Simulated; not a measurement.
# O2Si: relaxing the atoms, harmonic vibrations and batch of displaced points

The task, for O2Si: 3 runs in a chain (relaxing the atoms, harmonic vibrations and batch of displaced points).

Program: an electronic-structure code. Level of theory: DFT PBE0, Gaussian basis cc-pV(T+d)Z. These are calculated values, not measurements.

## (1) The starting structure

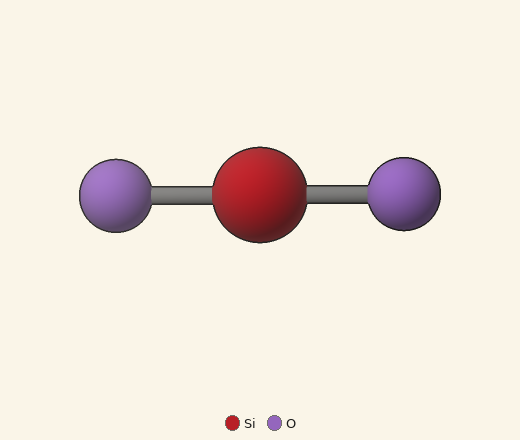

Start, viewed face on; silicon red, oxygen purple.

Coordinates:

```xyz
3

Si    0.0000    0.0000    0.0000
O     0.0000    0.0000    1.5200
O     0.0000    0.0000   -1.5200
```

## (2) Relaxing the atoms: O2Si

input.yaml

```yaml
relax:
  f_tol: 0.0002
  max_steps: 200
crystal:
  periodic: [false, false, false]
  atoms:
    - { symbol: Si, position_ang: [0.0, 0.0, 0.0] }
    - { symbol: O, position_ang: [0.0, 0.0, 1.52] }
    - { symbol: O, position_ang: [0.0, 0.0, -1.52] }
basis:
  gaussian: { orbitals: "cc-pV(T+d)Z.json" }
hamiltonian:
  xc: pbe0
accuracy: high
```

The run is started by

```sh
dft run input.yaml --threads 1 --pin off --max-ram 8192MiB --backend cpu --events-out ev --progress --plain --runs-dir out
```

The program printed, shortened:

```text
[...]
Functional definition: PBE0
[...]
1594 factors; integrals over basis functions are off by at most 2.0e-9 eV
[...]
mean field -11965.83986517 eV, -439.7365043073 hartree, gradient 2.1e-8 eV, S^2 0.000000; 0 other end points of the search recorded, 0 dependent functions left out
[...]
reference -11965.83986716 eV, -439.7365043807 hartree; 15, 15 occupied and 84, 84 virtual orbitals, 1594 factors
relax step   1: F+E_penalty+E_count = -11965.83986517 eV  Δ(F+E_penalty+E_count) = +0.000e0 eV  max|allowed force component| = 8.894e-1 eV/Å  Δτ_max = 0.0000 Å  (29 SCF iters, accepted)
[...]
relax step   3: F+E_penalty+E_count = -11965.85366230 eV  Δ(F+E_penalty+E_count) = -3.146e-3 eV  max|allowed force component| = 1.462e-2 eV/Å  Δτ_max = 0.0075 Å  (37 SCF iters, accepted)
[...]
relax step   4: F+E_penalty+E_count = -11965.85366580 eV  Δ(F+E_penalty+E_count) = -3.508e-6 eV  max|allowed force component| = 1.449e-4 eV/Å  Δτ_max = 0.0002 Å  (26 SCF iters, accepted)
1594 factors; integrals over basis functions are off by at most 1.9e-9 eV
[...]
mean field -11965.85366580 eV, -439.7370114713 hartree, gradient 4.1e-8 eV, S^2 0.000000; 1 other end points of the search recorded, 0 dependent functions left out
[...]
reference -11965.85366780 eV, -439.7370115447 hartree; 15, 15 occupied and 84, 84 virtual orbitals, 1594 factors
Total energy: -11965.85366780 eV, -439.7370115447 hartree
Atom 0 at    -0.000000    -0.000000     0.000000 Å, force    -0.000000    -0.000000     0.000000 eV/Å
Atom 1 at     0.000000     0.000000     1.504716 Å, force     0.000000     0.000000    -0.000145 eV/Å
Atom 2 at     0.000000     0.000000    -1.504716 Å, force     0.000000     0.000000     0.000145 eV/Å
Dipole moment:    -0.000000     0.000000     0.000000 e Å
```

Run time: 29 s. Hardware: 1 thread of Intel Xeon at 2.30GHz, shared host; peak memory 0.27 GiB.

Step by step:

```csv
step,energy from step 1 (eV),largest force component (eV/Å)
1,0.0000,0.8894
2,-0.0107,0.4316
3,-0.0138,0.0146
4,-0.0138,0.0001
```

Step 1 is the start.

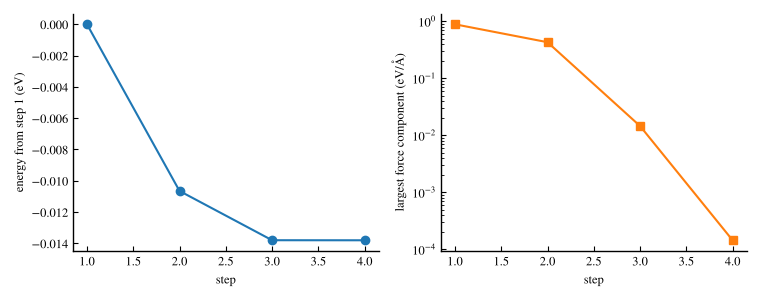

Energy and largest force along the relaxation.

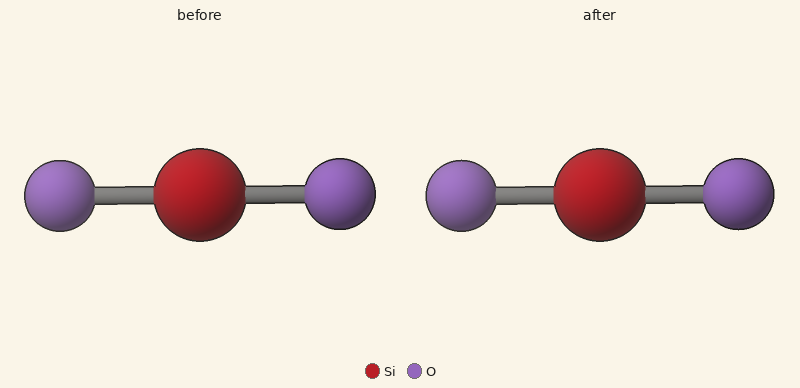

Before and after, at one scale. The change is too small to see at this scale.

Before: Bond lengths: Si1–O2 1.520 Å, Si1–O3 1.520 Å. Angles: O2–Si1–O3 180.0°.

After: Bond lengths: Si1–O2 1.505 Å, Si1–O3 1.505 Å. Angles: O2–Si1–O3 180.0°.

## (3) Harmonic vibrations

It takes the final geometry of step 2.

input.yaml

```yaml
crystal:
  periodic: [false, false, false]
  atoms:
    - { symbol: Si, position_ang: [0.0, 0.0, 0.0] }
    - { symbol: O, position_ang: [0.0, 0.0, 1.50471622] }
    - { symbol: O, position_ang: [0.0, 0.0, -1.50471622] }
basis:
  gaussian: { orbitals: "cc-pV(T+d)Z.json" }
hamiltonian:
  xc: pbe0
accuracy: high
phonons: {}
```

The run is started by

```sh
dft run input.yaml --threads 1 --pin off --max-ram 8192MiB --backend cpu --events-out ev --progress --plain --runs-dir out
```

The program printed, shortened:

```text
[...]
[... 1 set-up line as earlier in the session ...]
[...]
1590 factors; integrals over basis functions are off by at most 2.1e-9 eV
[...]
mean field -11965.85366580 eV, -439.7370114713 hartree, gradient 2.0e-8 eV, S^2 0.000000; 0 other end points of the search recorded, 0 dependent functions left out
[...]
reference -11965.85366780 eV, -439.7370115447 hartree; 15, 15 occupied and 84, 84 virtual orbitals, 1590 factors
[...]
1590 factors; integrals over basis functions are off by at most 2.1e-9 eV
mean field -11965.85365016 eV, -439.7370108965 hartree, gradient 7.3e-8 eV, S^2 0.000000; 0 other end points of the search recorded, 0 dependent functions left out
[...]
reference -11965.85365216 eV, -439.7370109698 hartree; 15, 15 occupied and 84, 84 virtual orbitals, 1590 factors
[...]
1590 factors; integrals over basis functions are off by at most 2.1e-9 eV
[...]
reference -11965.85348056 eV, -439.7370046638 hartree; 15, 15 occupied and 84, 84 virtual orbitals, 1590 factors
[...]
1590 factors; integrals over basis functions are off by at most 2.1e-9 eV
mean field -11965.85347745 eV, -439.7370045494 hartree, gradient 1.9e-8 eV, S^2 0.000000; 0 other end points of the search recorded, 0 dependent functions left out
[...]
reference -11965.85347944 eV, -439.7370046227 hartree; 15, 15 occupied and 84, 84 virtual orbitals, 1590 factors
Total energy: -11965.85366780 eV, -439.7370115447 hartree
Atom 0 at     0.000000     0.000000     0.000000 Å, force    -0.000000    -0.000000     0.000000 eV/Å
Atom 1 at     0.000000     0.000000     1.504716 Å, force     0.000000     0.000000    -0.000145 eV/Å
Atom 2 at     0.000000     0.000000    -1.504716 Å, force     0.000000     0.000000     0.000145 eV/Å
Dipole moment:    -0.000000    -0.000000    -0.000000 e Å
Vibrations: 301.68 301.68 1017.00 1468.91 cm⁻¹, zero-point energy 0.191511 eV
```

Run time: 63 s. Hardware: 1 thread of Intel Xeon at 2.30GHz, shared host; peak memory 0.27 GiB.

Harmonic frequencies from the force constants, with rigid motions projected out (i: imaginary):

```
mode  cm⁻¹
   1   302
   2   302
   3  1017
   4  1471
```

## (4) Batch of displaced points

It takes final geometries of earlier steps.

input.yaml

```yaml
basis:
  gaussian: { orbitals: "cc-pV(T+d)Z.json" }
hamiltonian:
  xc: pbe0
accuracy: high
batch:
  members: [po.yaml, p0_1.yaml, p0_m1.yaml, p0_2.yaml, p0_m2.yaml, p1_1.yaml, ...]
output:
  forces: true
scf:
  lower_state_search: "off"
# p0_1.yaml, one of 41 members:
crystal:
  periodic: [false, false, false]
  atoms:
    - { symbol: Si, position_ang: [2.0e-08, -0.01153439, 0.0] }
    - { symbol: O, position_ang: [-2.0e-08, 0.01008748, 1.50471622] }
    - { symbol: O, position_ang: [-2.0e-08, 0.01008748, -1.50471622] }
```

The program printed, shortened:

```text
[...]
[... 1 set-up line as earlier in the session ...]
[...]
Member 0: Total energy: -11965.85366780 eV, -439.7370115447 hartree
Member 0: Atom 0 at     0.000000     0.000000     0.000000 Å, force    -0.000000    -0.000000     0.000000 eV/Å
Member 0: Atom 1 at     0.000000     0.000000     1.504716 Å, force     0.000000     0.000000    -0.000145 eV/Å
Member 0: Atom 2 at     0.000000     0.000000    -1.504716 Å, force     0.000000     0.000000     0.000145 eV/Å
Member 0: Dipole moment:    -0.000000    -0.000000    -0.000000 e Å
Member 0: Checks for a lower state left out: stability, starts, cluster_reference, orbital_swaps, neighbouring_geometries, increment
Member 1: Total energy: -11965.85249668 eV, -439.7369685067 hartree
Member 1: Atom 0 at     0.000000    -0.011534     0.000000 Å, force    -0.000000     0.108421    -0.000000 eV/Å
[...]
Member 12: Total energy: -11965.85132353 eV, -439.7369253945 hartree
Member 12: Atom 0 at    -0.011534     0.011534     0.000000 Å, force     0.108608    -0.108607     0.000000 eV/Å
Member 12: Atom 1 at     0.010087    -0.010087     1.504716 Å, force    -0.054304     0.054304    -0.015641 eV/Å
Member 12: Atom 2 at     0.010087    -0.010087    -1.504716 Å, force    -0.054304     0.054304     0.015641 eV/Å
Member 12: Dipole moment:    -0.024094     0.024094    -0.000000 e Å
Member 12: Checks for a lower state left out: stability, starts, cluster_reference, orbital_swaps, neighbouring_geometries, increment
Member 13: Total energy: -11965.84966662 eV, -439.7368645041 hartree
Member 13: Atom 0 at     0.000000     0.000000     0.000000 Å, force    -0.000000     0.000000     0.000000 eV/Å
Member 13: Atom 1 at     0.000000     0.000000     1.496669 Å, force     0.000000    -0.000000     0.501279 eV/Å
Member 13: Atom 2 at     0.000000     0.000000    -1.496669 Å, force     0.000000    -0.000000    -0.501279 eV/Å
Member 13: Dipole moment:    -0.000000    -0.000000     0.000000 e Å
```

## (5) More of the same log

Output, continued, shortened:

```text
Member 13: Checks for a lower state left out: stability, starts, cluster_reference, orbital_swaps, neighbouring_geometries, increment
Member 14: Total energy: -11965.84978625 eV, -439.7368689005 hartree
Member 14: Atom 0 at     0.000000     0.000000     0.000000 Å, force    -0.000000     0.000000     0.000000 eV/Å
Member 14: Atom 1 at     0.000000     0.000000     1.512764 Å, force     0.000000    -0.000000    -0.478399 eV/Å
Member 14: Atom 2 at     0.000000     0.000000    -1.512764 Å, force     0.000000    -0.000000     0.478399 eV/Å
Member 14: Dipole moment:     0.000000     0.000000     0.000000 e Å
Member 14: Checks for a lower state left out: stability, starts, cluster_reference, orbital_swaps, neighbouring_geometries, increment
Member 15: Total energy: -11965.83740257 eV, -439.7364138085 hartree
[...]
Member 39: Atom 1 at     0.000000     0.000000     1.501240 Å, force    -0.000000     0.000000    -0.091181 eV/Å
Member 39: Atom 2 at     0.000000     0.000000    -1.492097 Å, force    -0.000000     0.000000    -1.128919 eV/Å
Member 39: Dipole moment:     0.000000     0.000000    -0.011384 e Å
Member 39: Checks for a lower state left out: stability, starts, cluster_reference, orbital_swaps, neighbouring_geometries, increment
Member 40: Total energy: -11965.84435476 eV, -439.7366692967 hartree
Member 40: Atom 0 at     0.000000     0.000000    -0.005227 Å, force    -0.000000    -0.000000     1.108872 eV/Å
Member 40: Atom 1 at     0.000000     0.000000     1.517335 Å, force     0.000000     0.000000    -1.016556 eV/Å
Member 40: Atom 2 at     0.000000     0.000000    -1.508192 Å, force     0.000000     0.000000    -0.092316 eV/Å
Member 40: Dipole moment:    -0.000000    -0.000000    -0.011230 e Å
Member 40: Checks for a lower state left out: stability, starts, cluster_reference, orbital_swaps, neighbouring_geometries, increment
```

Run time: 3.5 min. Hardware: 1 thread of Intel Xeon at 2.30GHz, shared host; peak memory 0.23 GiB.

## (6) Results

| step | energy above the lowest (eV) | charge | 2S+1 typed | ⟨S²⟩ | dipole (D) | time |
| --- | --- | --- | --- | --- | --- | --- |
| 2 | 0.000 | 0 | 1 | 0.00 | 0.00 | 29 s |
| 3 | 0.000 | 0 | 1 | 0.00 | 0.00 | 63 s |
| 4 | 0.000 | 0 | 1 | 0.00 | 0.00 | 3.5 min |

| quantity | value |
| --- | --- |
| harmonic frequencies (step 3) | 302 to 1471 cm⁻¹ |
| zero-point energy (step 3) | 0.192 eV |

In words: In step 3 all modes are real: a minimum.
